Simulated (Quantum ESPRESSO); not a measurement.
# In2Te2, 2 layers, AA' stacking: a series in the field along the normal, part 3 of 4

Wanted: a table for In2Te2, 2 layers, AA' stacking against the field along the normal, and what can be fitted to it.

Quantum ESPRESSO 7.5; plane-wave DFT, PBE, GBRV ultrasoft pseudopotentials.

So far. Step 2 (Relaxing cell and ions of the reference):  The last row is no step: it is a fresh SCF in the final cell with a new plane-wave basis, +1 meV from the row before.

## Step 5: Band structure, 0 V/Å

Bands along a path place the edges.

Contents of m0.bands.in:

```
&control
  prefix = 'm0.bands'
  outdir = './out'
  pseudo_dir = './pseudo'
  calculation = 'bands'
  tefield = .true.
  dipfield = .true.
/
&system
  ibrav = 0
  nat = 8
  ntyp = 2
  ecutwfc = 40
  ecutrho = 200
  occupations = 'smearing'
  smearing = 'fd'
  degauss = 0.002
  edir = 3
  emaxpos = 0.97
  eopreg = 0.04
  eamp = 0.0
  nbnd = 44
/
&electrons
  conv_thr = 1e-07
  mixing_beta = 0.4
  electron_maxstep = 120
  mixing_mode = 'local-TF'
/
ATOMIC_SPECIES
  Te  127.6000  te_pbe_v1.uspp.F.UPF
  In  114.8180  in_pbe_v1.4.uspp.F.UPF
CELL_PARAMETERS angstrom
  4.31690620300000 0.00000000000000 0.00000000000000
  -2.15845310100000 3.73855043800000 0.00000000000000
  0.00000000000000 0.00000000000000 30.79866700600000
ATOMIC_POSITIONS crystal
  Te  0.333333333300 0.666666666700 0.266018939700
  In  0.000000000000 0.000000000000 0.311668162700
  In  0.000000000000 0.000000000000 0.402236643800
  Te  0.333333333300 0.666666666700 0.447905437600
  Te  0.000000000000 0.000000000000 0.552094562400
  In  0.333333333300 0.666666666700 0.597763356200
  In  0.333333333300 0.666666666700 0.688331837300
  Te  0.000000000000 0.000000000000 0.733981060300
K_POINTS crystal_b
4
  0.0000000000 0.0000000000 0.0000000000 10
  0.5000000000 0.0000000000 0.0000000000 10
  0.3333333333 0.3333333333 0.0000000000 10
  0.0000000000 0.0000000000 0.0000000000 1
```

The run is started by

```bash
$ cp -r out/m0.scf.save out/m0.bands.save
$ cp out/m0.scf.xml out/m0.bands.xml
$ OMP_NUM_THREADS=1 mpirun -n 4 pw.x -nk 4 -in m0.bands.in > m0.bands.out
```

The log of the run:

```text
[banner, memory and clock lines left out]
Program PWSCF v.7.5 starts

          URL

     Presently no symmetry can be used with electric field

     Atomic positions and unit cell read from directory:
     ./out/m0.bands.save/

     G-vector sticks info

     bravais-lattice index     =            0
     lattice parameter (alat)  =       8.1578  a.u.
     unit-cell volume          =    3354.3191 (a.u.)^3
     number of atoms/cell      =            8
     number of atomic types    =            2
     number of electrons       =        76.00
     number of Kohn-Sham states=           44
     kinetic-energy cutoff     =      40.0000  Ry
     charge density cutoff     =     200.0000  Ry
     Exchange-correlation=  SLA  PW   PBX  PBC
                           (   1   4   3   4   0   0   0)

     celldm(1)=   8.157770  celldm(2)=   0.000000  celldm(3)=   0.000000
     celldm(4)=   0.000000  celldm(5)=   0.000000  celldm(6)=   0.000000

     crystal axes: (cart. coord. in units of alat)
               a(1) = (   1.000000   0.000000   0.000000 )
               a(2) = (  -0.500000   0.866025   0.000000 )
               a(3) = (   0.000000   0.000000   7.134430 )

     reciprocal axes: (cart. coord. in units 2 pi/alat)
               b(1) = (  1.000000  0.577350 -0.000000 )
               b(2) = (  0.000000  1.154701  0.000000 )
               b(3) = (  0.000000 -0.000000  0.140165 )

     PseudoPot. # 1 for Te read from file:
     ./pseudo/te_pbe_v1.uspp.F.UPF
     Pseudo is Ultrasoft + core correction, Zval =  6.0
     Generated by new atomic code, or converted to UPF format
     Using radial grid of  891 points,  5 beta functions with:
                l(1) =   0
                l(2) =   0
                l(3) =   1
                l(4) =   1
                l(5) =   2
     Q(r) pseudized with  6 coefficients,  rinner =    1.800   1.800   1.800
                                                       1.800   1.800

     PseudoPot. # 2 for In read from file:
     ./pseudo/in_pbe_v1.4.uspp.F.UPF
     Pseudo is Ultrasoft + core correction, Zval = 13.0
     Generated by new atomic code, or converted to UPF format
     Using radial grid of  889 points,  6 beta functions with:
                l(1) =   0
                l(2) =   0
                l(3) =   1
                l(4) =   1
                l(5) =   2
                l(6) =   2
     Q(r) pseudized with  6 coefficients,  rinner =    1.400   1.400   1.400
                                                       1.400   1.400

     atomic species   valence    mass     pseudopotential
     Te                6.00   127.60000     Te( 1.00)
     In               13.00   114.81800     In( 1.00)

     No symmetry found

   Cartesian axes

     site n.     atom                  positions (alat units)
         1        Te     tau(   1) = (   0.0000000   0.5773503   1.8978936  )
         2        In     tau(   2) = (   0.0000000   0.0000000   2.2235748  )
         3        In     tau(   3) = (   0.0000000   0.0000000   2.8697294  )
         4        Te     tau(   4) = (   0.0000000   0.5773503   3.1955502  )
         5        Te     tau(   5) = (   0.0000000   0.0000000   3.9388802  )
         6        In     tau(   6) = (   0.0000000   0.5773503   4.2647011  )
         7        In     tau(   7) = (   0.0000000   0.5773503   4.9108556  )
         8        Te     tau(   8) = (   0.0000000   0.0000000   5.2365368  )

     number of k points=    31  Fermi-Dirac smearing, width (Ry)=  0.0020
                       cart. coord. in units 2pi/alat
        k(    1) = (   0.0000000   0.0000000   0.0000000), wk =   0.0645161
        k(    2) = (   0.0500000   0.0288675   0.0000000), wk =   0.0645161
        k(    3) = (   0.1000000   0.0577350   0.0000000), wk =   0.0645161
        k(    4) = (   0.1500000   0.0866025   0.0000000), wk =   0.0645161
        k(    5) = (   0.2000000   0.1154701   0.0000000), wk =   0.0645161
        k(    6) = (   0.2500000   0.1443376   0.0000000), wk =   0.0645161
        k(    7) = (   0.3000000   0.1732051   0.0000000), wk =   0.0645161
        k(    8) = (   0.3500000   0.2020726   0.0000000), wk =   0.0645161
        k(    9) = (   0.4000000   0.2309401   0.0000000), wk =   0.0645161
        k(   10) = (   0.4500000   0.2598076   0.0000000), wk =   0.0645161
        k(   11) = (   0.5000000   0.2886751   0.0000000), wk =   0.0645161
        k(   12) = (   0.4833333   0.3175426   0.0000000), wk =   0.0645161
        k(   13) = (   0.4666667   0.3464102   0.0000000), wk =   0.0645161
        k(   14) = (   0.4500000   0.3752777   0.0000000), wk =   0.0645161
        k(   15) = (   0.4333333   0.4041452   0.0000000), wk =   0.0645161
        k(   16) = (   0.4166667   0.4330127   0.0000000), wk =   0.0645161
        k(   17) = (   0.4000000   0.4618802   0.0000000), wk =   0.0645161
        k(   18) = (   0.3833333   0.4907477   0.0000000), wk =   0.0645161
        k(   19) = (   0.3666667   0.5196152   0.0000000), wk =   0.0645161
        k(   20) = (   0.3500000   0.5484828   0.0000000), wk =   0.0645161
        k(   21) = (   0.3333333   0.5773503   0.0000000), wk =   0.0645161
        k(   22) = (   0.3000000   0.5196152   0.0000000), wk =   0.0645161
        k(   23) = (   0.2666667   0.4618802   0.0000000), wk =   0.0645161
        k(   24) = (   0.2333333   0.4041452   0.0000000), wk =   0.0645161
        k(   25) = (   0.2000000   0.3464102   0.0000000), wk =   0.0645161
        k(   26) = (   0.1666667   0.2886751   0.0000000), wk =   0.0645161
        k(   27) = (   0.1333333   0.2309401   0.0000000), wk =   0.0645161
        k(   28) = (   0.1000000   0.1732051   0.0000000), wk =   0.0645161
        k(   29) = (   0.0666667   0.1154701   0.0000000), wk =   0.0645161
        k(   30) = (   0.0333333   0.0577350   0.0000000), wk =   0.0645161
        k(   31) = (   0.0000000   0.0000000   0.0000000), wk =   0.0645161

     Dense  grid:   160389 G-vectors     FFT dimensions: (  40,  40, 270)

     Smooth grid:   114883 G-vectors     FFT dimensions: (  36,  36, 240)

     The potential is recalculated from file :
     ./out/m0.bands.save/charge-density

     negative rho (up, down):  1.274E-04 0.000E+00

     Adding external electric field

     Computed dipole along edir(3) :
        Dipole               -0.0000 Ry au,         -0.0001 Debye
        Dipole field         -0.0000 Ry au,

        Potential amp.        0.0000 Ry
        Total length         55.8730 bohr

     Starting wfcs are   52 randomized atomic wfcs

     Band Structure Calculation
     Davidson diagonalization with overlap

     ethr =  1.32E-10,  avg # of iterations = 49.9

     End of band structure calculation

[...]
-13.5762 -13.5760 -13.5115 -13.5108 -13.4274 -13.4271 -13.3946 -13.3941
   -13.3432 -13.3431 -13.2994 -13.2993 -13.2825 -13.2823 -13.2028 -13.2026
   -13.1778 -13.1776 -13.0125 -13.0123  -9.3835  -9.2775  -9.2428  -9.2176
    -4.9998  -4.9327  -4.1179  -4.0259  -1.9916  -1.8458  -1.3446  -1.2829
    -1.0786  -1.0296  -0.7277  -0.7169  -0.3766  -0.2642   2.4081   2.8694
     3.0905   3.1871   4.1870   4.4671

          k = 0.4167 0.4330 0.0000 ( 14366 PWs)   bands (ev):

   -13.5754 -13.5752 -13.5117 -13.5111 -13.4291 -13.4288 -13.3943 -13.3939
   -13.3409 -13.3408 -13.3015 -13.3014 -13.2838 -13.2837 -13.2011 -13.2009
   -13.1795 -13.1793 -13.0120 -13.0119  -9.3546  -9.2574  -9.2205  -9.1995
    -4.9856  -4.9246  -4.0958  -4.0126  -1.9822  -1.9726  -1.5164  -1.4249
    -1.2622  -1.0629  -0.7568  -0.7035  -0.3523  -0.2761   2.5600   2.9724
     3.1059   3.1878   4.3204   4.3913

          k = 0.4000 0.4619 0.0000 ( 14316 PWs)   bands (ev):

   -13.5746 -13.5744 -13.5119 -13.5114 -13.4308 -13.4305 -13.3941 -13.3938
   -13.3384 -13.3383 -13.3035 -13.3034 -13.2849 -13.2848 -13.1992 -13.1990
   -13.1813 -13.1811 -13.0116 -13.0114  -9.3227  -9.2373  -9.1967  -9.1804
    -4.9720  -4.9190  -4.0739  -4.0022  -2.1093  -2.0069  -1.6855  -1.5401
    -1.4031  -1.0468  -0.7987  -0.6789  -0.3356  -0.2963   2.6948   2.9810
     3.0430   3.2148   4.3529   4.4488

          k = 0.3833 0.4907 0.0000 ( 14334 PWs)   bands (ev):

   -13.5739 -13.5737 -13.5123 -13.5118 -13.4322 -13.4320 -13.3941 -13.3939
   -13.3361 -13.3360 -13.3056 -13.3055 -13.2859 -13.2857 -13.1972 -13.1970
   -13.1833 -13.1831 -13.0112 -13.0110  -9.2900  -9.2199  -9.1736  -9.1620
    -4.9605  -4.9174  -4.0546  -3.9972  -2.2339  -2.0688  -1.8320  -1.6598
    -1.4352  -1.0041  -0.8520  -0.6553  -0.3273  -0.3232   2.8028   2.8634
     3.0799   3.1877   4.3632   4.5303

          k = 0.3667 0.5196 0.0000 ( 14332 PWs)   bands (ev):

   -13.5733 -13.5731 -13.5126 -13.5123 -13.4334 -13.4331 -13.3943 -13.3941
   -13.3342 -13.3340 -13.3072 -13.3071 -13.2866 -13.2864 -13.1953 -13.1951
   -13.1852 -13.1850 -13.0108 -13.0107  -9.2588  -9.2081  -9.1535  -9.1463
    -4.9516  -4.9208  -4.0396  -3.9993  -2.3313  -2.1395  -1.9431  -1.7657
    -1.3848  -0.9874  -0.8780  -0.6467  -0.3494  -0.3282   2.7553   2.9049
     3.0861   3.1400   4.4061   4.5658

          k = 0.3500 0.5485 0.0000 ( 14344 PWs)   bands (ev):

   -13.5729 -13.5727 -13.5129 -13.5127 -13.4341 -13.4339 -13.3945 -13.3943
   -13.3329 -13.3327 -13.3083 -13.3082 -13.2869 -13.2867 -13.1936 -13.1935
   -13.1870 -13.1867 -13.0106 -13.0105  -9.2321  -9.2050  -9.1391  -9.1356
    -4.9446  -4.9282  -4.0287  -4.0077  -2.3923  -2.1910  -2.0113  -1.8329
    -1.2935  -1.0649  -0.8171  -0.6708  -0.3615  -0.3383   2.6953   2.9747
     3.0677   3.0984   4.4635   4.5621

          k = 0.3333 0.5774 0.0000 ( 14376 PWs)   bands (ev):

   -13.5728 -13.5727 -13.5131 -13.5130 -13.4343 -13.4341 -13.3946 -13.3944
   -13.3325 -13.3323 -13.3088 -13.3087 -13.2870 -13.2868 -13.1929 -13.1927
   -13.1879 -13.1875 -13.0105 -13.0103  -9.2130  -9.2130  -9.1327  -9.1325
    -4.9374  -4.9372  -4.0191  -4.0190  -2.4129  -2.2096  -2.0339  -1.8553
    -1.1785  -1.1785  -0.7348  -0.7347  -0.3539  -0.3539   2.6750   3.0284
     3.0285   3.0823   4.5222   4.5224

          k = 0.3000 0.5196 0.0000 ( 14328 PWs)   bands (ev):

   -13.5734 -13.5732 -13.5122 -13.5118 -13.4335 -13.4333 -13.3938 -13.3936
   -13.3338 -13.3336 -13.3077 -13.3076 -13.2868 -13.2867 -13.1949 -13.1947
   -13.1855 -13.1852 -13.0110 -13.0108  -9.2695  -9.2105  -9.1596  -9.1507
    -4.9426  -4.9072  -4.0241  -3.9797  -2.3344  -2.1346  -1.9510  -1.7734
    -1.4473  -0.9839  -0.8624  -0.6427  -0.3276  -0.3184   2.7509   2.9291
     3.1100   3.1429   4.3647   4.6043

          k = 0.2667 0.4619 0.0000 ( 14302 PWs)   bands (ev):

   -13.5751 -13.5749 -13.5086 -13.5080 -13.4313 -13.4311 -13.3910 -13.3907
   -13.3364 -13.3362 -13.3064 -13.3063 -13.2870 -13.2869 -13.1974 -13.1972
   -13.1821 -13.1818 -13.0127 -13.0126  -9.3840  -9.2740  -9.2404  -9.2132
    -4.9008  -4.8343  -3.9592  -3.8711  -2.1200  -1.9248  -1.7353  -1.7170
    -1.5577  -1.2095  -0.7484  -0.5634  -0.3112  -0.1404   2.8692   2.9502
     3.1927   3.3032   4.1613   4.5939

          k = 0.2333 0.4041 0.0000 ( 14326 PWs)   bands (ev):

   -13.5777 -13.5775 -13.5016 -13.5007 -13.4287 -13.4285 -13.3854 -13.3848
   -13.3386 -13.3385 -13.3068 -13.3067 -13.2886 -13.2884 -13.1985 -13.1983
   -13.1789 -13.1787 -13.0162 -13.0160  -9.5485  -9.4030  -9.3736  -9.3207
    -4.7961  -4.7165  -3.7905  -3.6639  -1.9460  -1.7981  -1.6159  -1.4214
    -1.4201  -1.2531  -0.9238  -0.3623  -0.2115   0.0819   2.8883   3.2061
     3.2796   3.4986   3.9986   4.5101

          k = 0.2000 0.3464 0.0000 ( 14326 PWs)   bands (ev):

   -13.5808 -13.5806 -13.4909 -13.4899 -13.4260 -13.4258 -13.3765 -13.3759
   -13.3397 -13.3395 -13.3093 -13.3092 -13.2918 -13.2916 -13.1975 -13.1973
   -13.1761 -13.1759 -13.0214 -13.0212  -9.7446  -9.5747  -9.5437  -9.4673
    -4.6486  -4.5879  -3.5176  -3.3664  -2.0406  -1.5501  -1.4213  -1.2306
    -1.0881  -1.0548  -0.8985  -0.4402   0.1348   0.2732   2.9750   3.3322
     3.3995   3.6303   4.0028   4.4570

          k = 0.1667 0.2887 0.0000 ( 14320 PWs)   bands (ev):

   -13.5841 -13.5840 -13.4770 -13.4761 -13.4236 -13.4234 -13.3653 -13.3647
   -13.3395 -13.3393 -13.3137 -13.3136 -13.2967 -13.2965 -13.1944 -13.1941
   -13.1738 -13.1736 -13.0281 -13.0279  -9.9497  -9.7634  -9.7292  -9.6348
    -4.5050  -4.5020  -3.1674  -3.0302  -1.9535  -1.5174  -1.1739  -1.0105
    -0.8250  -0.6740  -0.5300  -0.5174   0.4043   0.4599   3.0813   3.3235
     3.4747   3.6650   4.1708   4.4423

          k = 0.1333 0.2309 0.0000 ( 14308 PWs)   bands (ev):

   -13.5875 -13.5873 -13.4613 -13.4605 -13.4218 -13.4216 -13.3529 -13.3525
   -13.3379 -13.3377 -13.3193 -13.3192 -13.3026 -13.3024 -13.1893 -13.1890
   -13.1719 -13.1718 -13.0357 -13.0355 -10.1437  -9.9463  -9.9090  -9.8020
    -4.4867  -4.4102  -2.7890  -2.7549  -1.6495  -1.2964  -1.0942  -0.6128
    -0.5425  -0.4288  -0.3108  -0.1814   0.4679   0.7317   3.1531   3.2447
     3.5506   3.6967   4.2460   4.3491

          k = 0.1000 0.1732 0.0000 ( 14299 PWs)   bands (ev):

   -13.5905 -13.5903 -13.4457 -13.4452 -13.4208 -13.4206 -13.3424 -13.3421
   -13.3343 -13.3341 -13.3252 -13.3251 -13.3087 -13.3085 -13.1827 -13.1825
   -13.1705 -13.1703 -13.0435 -13.0433 -10.3103 -10.1057 -10.0659  -9.9504
    -4.5238  -4.3751  -2.6203  -2.4511  -1.1620  -0.9004  -0.7929  -0.4510
    -0.2670  -0.0883  -0.0009   0.1124   0.4786   0.9219   3.0415   3.1547
     3.7090   3.7436   4.1137   4.2047

          k = 0.0667 0.1155 0.0000 ( 14303 PWs)   bands (ev):

   -13.5931 -13.5929 -13.4323 -13.4320 -13.4202 -13.4201 -13.3375 -13.3374
   -13.3302 -13.3301 -13.3272 -13.3269 -13.3140 -13.3138 -13.1760 -13.1758
   -13.1695 -13.1693 -13.0505 -13.0503 -10.4376 -10.2282 -10.1868 -10.0659
    -4.5769  -4.3784  -2.5923  -2.2191  -0.5843  -0.4034  -0.3237  -0.2052
    -0.0082   0.1650   0.2290   0.3281   0.4623   1.0131   2.6922   3.0370
     3.6008   3.6999   4.0615   4.2216

          k = 0.0333 0.0577 0.0000 ( 14345 PWs)   bands (ev):

   -13.5948 -13.5946 -13.4232 -13.4231 -13.4201 -13.4199 -13.3355 -13.3353
   -13.3336 -13.3335 -13.3211 -13.3209 -13.3177 -13.3175 -13.1708 -13.1706
   -13.1689 -13.1688 -13.0557 -13.0555 -10.5172 -10.3052 -10.2628 -10.1390
    -4.6185  -4.3925  -2.6006  -2.1036  -0.0562   0.0248   0.1463   0.1700
     0.1726   0.3159   0.3666   0.4469   0.4558   1.0018   2.2655   2.8114
     3.2653   3.3109   4.3329   4.4263

          k = 0.0000 0.0000 0.0000 ( 14391 PWs)   bands (ev):

   -13.5955 -13.5953 -13.4202 -13.4202 -13.4200 -13.4200 -13.3349 -13.3349
   -13.3347 -13.3347 -13.3190 -13.3190 -13.3188 -13.3188 -13.1687 -13.1687
   -13.1686 -13.1686 -13.0576 -13.0574 -10.5443 -10.3314 -10.2887 -10.1640
    -4.6339  -4.3992  -2.6069  -2.0712   0.1854   0.1981   0.1981   0.3648
     0.3648   0.4122   0.4122   0.4966   0.4966   0.9487   2.0241   2.6756
     3.0960   3.1076   4.4730   4.4730

     XML data file, pseudopotentials, collected wavefunctions

                                        0.00s GPU  (     532 calls)
```

Run time: 2 min. Hardware: 4 MPI ranks of Arm Neoverse V1, shared host; peak memory 0.74 GiB.

Numbers from this step:

- valence top, on the run's zero: 1.018 eV
- gap by band count: 0.9433 eV

Band numbers count within the set of bands kept for display. The electronic bands at the labelled points (eV, zero at the highest filled level of the SCF mesh; v1 is the highest filled band, c1 the lowest empty one):

```
point     v4     v3     v2     v1    c1    c2    c3    c4
    Γ  -0.54  -0.45  -0.45   0.00  1.08  1.73  2.15  2.16
    M  -1.55  -1.49  -1.41  -1.21  1.01  1.53  1.67  1.97
    K  -1.68  -1.68  -1.30  -1.30  1.73  2.08  2.08  2.13
    Γ  -0.54  -0.45  -0.45   0.00  1.08  1.73  2.15  2.16
```

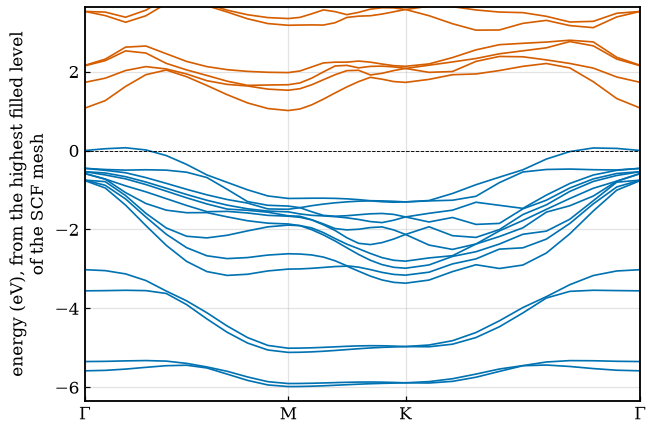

Electronic bands along the path; lines of filled and empty bands in two colours.

Along this path the valence top lies between Γ and M and the conduction bottom at M.

## Step 6: SCF with pw.x, 0.05 V/Å

Contents of m1.scf.in:

```
&control
  prefix = 'm1.scf'
  outdir = './out'
  pseudo_dir = './pseudo'
  calculation = 'scf'
  tprnfor = .true.
  tefield = .true.
  dipfield = .true.
/
&system
  ibrav = 0
  nat = 8
  ntyp = 2
  ecutwfc = 40
  ecutrho = 200
  occupations = 'smearing'
  smearing = 'fd'
  degauss = 0.002
  edir = 3
  emaxpos = 0.97
  eopreg = 0.04
  eamp = 0.00097235
  nbnd = 44
/
&electrons
  conv_thr = 1e-09
  mixing_beta = 0.4
  electron_maxstep = 120
  mixing_mode = 'plain'
  startingpot = 'file'
/
ATOMIC_SPECIES
  Te  127.6000  te_pbe_v1.uspp.F.UPF
  In  114.8180  in_pbe_v1.4.uspp.F.UPF
CELL_PARAMETERS angstrom
  4.31690620300000 0.00000000000000 0.00000000000000
  -2.15845310100000 3.73855043800000 0.00000000000000
  0.00000000000000 0.00000000000000 30.79866700600000
ATOMIC_POSITIONS crystal
  Te  0.333333333300 0.666666666700 0.266018939700
  In  0.000000000000 0.000000000000 0.311668162700
  In  0.000000000000 0.000000000000 0.402236643800
  Te  0.333333333300 0.666666666700 0.447905437600
  Te  0.000000000000 0.000000000000 0.552094562400
  In  0.333333333300 0.666666666700 0.597763356200
  In  0.333333333300 0.666666666700 0.688331837300
  Te  0.000000000000 0.000000000000 0.733981060300
K_POINTS automatic
  6 6 1 0 0 0
```

The run is started by

```bash
$ cp -r out/m0.scf.save out/m1.scf.save
$ OMP_NUM_THREADS=1 mpirun -n 4 pw.x -nk 2 -in m1.scf.in > m1.scf.out
```

The log of the run:

```text
[banner, memory and clock lines left out]
Program PWSCF v.7.5 starts
[...]
number of electrons       =        76.00
     number of Kohn-Sham states=           44
     kinetic-energy cutoff     =      40.0000  Ry
     charge density cutoff     =     200.0000  Ry
[...]
number of k points=    20  Fermi-Dirac smearing, width (Ry)=  0.0020
[...]
Dense  grid:   160389 G-vectors     FFT dimensions: (  40,  40, 270)
[...]
The initial density is read from file :
[...]
negative rho (up, down):  1.274E-04 0.000E+00
[...]
Starting wfcs are   52 randomized atomic wfcs
[...]
negative rho (up, down):  1.268E-04 0.000E+00
[...]
estimated scf accuracy    <       0.01703550 Ry
[...]
negative rho (up, down):  1.263E-04 0.000E+00
[...]
estimated scf accuracy    <       0.65582452 Ry
[...]
negative rho (up, down):  1.265E-04 0.000E+00
[...]
estimated scf accuracy    <       0.00189335 Ry
[...]
negative rho (up, down):  1.267E-04 0.000E+00
[...]
estimated scf accuracy    <       0.00097800 Ry
[...]
negative rho (up, down):  1.268E-04 0.000E+00
[...]
estimated scf accuracy    <       0.00061493 Ry
[...]
negative rho (up, down):  1.270E-04 0.000E+00
[...]
estimated scf accuracy    <       0.00034010 Ry
[...]
negative rho (up, down):  1.271E-04 0.000E+00
[...]
estimated scf accuracy    <       0.00012241 Ry
[...]
negative rho (up, down):  1.272E-04 0.000E+00
[...]
estimated scf accuracy    <       0.00005136 Ry
[...]
negative rho (up, down):  1.273E-04 0.000E+00
[...]
estimated scf accuracy    <       0.00001475 Ry
[...]
negative rho (up, down):  1.274E-04 0.000E+00
[...]
estimated scf accuracy    <       0.00000192 Ry
[...]
negative rho (up, down):  1.274E-04 0.000E+00
[...]
estimated scf accuracy    <       0.00000002 Ry
[...]
negative rho (up, down):  1.274E-04 0.000E+00
[...]
estimated scf accuracy    <          4.1E-09 Ry
[...]
negative rho (up, down):  1.274E-04 0.000E+00
[...]
estimated scf accuracy    <          1.2E-09 Ry
[...]
negative rho (up, down):  1.274E-04 0.000E+00
[...]
Computed dipole along edir(3) :
        Dipole                0.1341 Ry au,          0.3410 Debye
        Dipole field          0.0005 Ry au,
        E field amplitude [Ha a.u.]:  9.7235E-04
        Potential amp.        0.0525 Ry
        Total length         55.8730 bohr
[...]
the Fermi energy is     1.4643 ev
!    total energy              =    -640.09492710 Ry
     estimated scf accuracy    <          7.9E-11 Ry
     smearing contrib. (-TS)   =      -0.00000000 Ry
     internal energy E=F+TS    =    -640.09492710 Ry
[...]
one-electron contribution =   -2825.53616296 Ry
     hartree contribution      =    1446.72142955 Ry
     xc contribution           =    -208.85790341 Ry
     ewald contribution        =     947.57790317 Ry
     electric field correction =      -0.00019346 Ry
     convergence has been achieved in  14 iterations
     negative rho (up, down):  1.274E-04 0.000E+00
[...]
Total force =     0.005858     Total SCF correction =     0.000025
[...]
```

Wall time 2.3 min (4 MPI ranks); peak memory 1 GiB.

This step gave:

- free energy: -8708.9351 eV
- Fermi energy: 1.464 eV
- dipole along the normal: 0.07099 e·Å
- valence top, on the run's zero: 0.9564 eV
- conduction bottom, on the run's zero: 1.968 eV
- gap by band count: 1.012 eV

(Part 3 of 4 ends here.)

[Logs are printed without paths, hosts, clocks, repeated set-up lines and the standing remarks that a program may print on its own settings, such as how far it seeks lower states.]

[Hosts, paths, dates, database ids (printed as entryN), source tags and the programs' standing remarks are cut or masked in the printed files.]

[Maps of the electrostatic potential energy from the unnamed code leave out the sawtooth potential of an applied field or a dipole correction, so their vacuum need not be flat; planar profiles and work functions include it.]
